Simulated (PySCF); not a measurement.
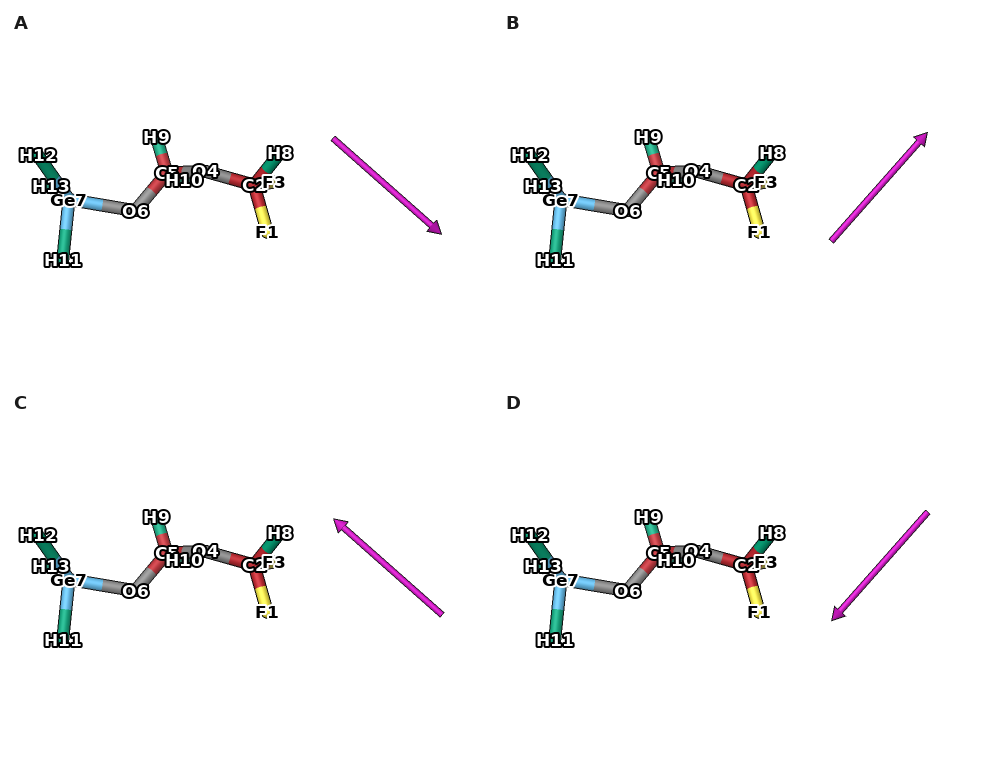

The same molecule four times, each with an arrow. Geometry: a frame of a GFN2-xTB molecular-dynamics simulation, not a minimum. Method: PBE0/pcSseg-1, gas phase (PySCF 2.14.0).

Which arrow points along the dipole moment, from the negative to the positive end?

C. The dipole moment is 3.47 D; it points from the side of F1 to the side of H12 (the outermost atoms at the two ends).

The PBE0/pcSseg-1 NMR shielding run behind this (13 atoms in its input) took 52 s on one thread (processor not recorded).
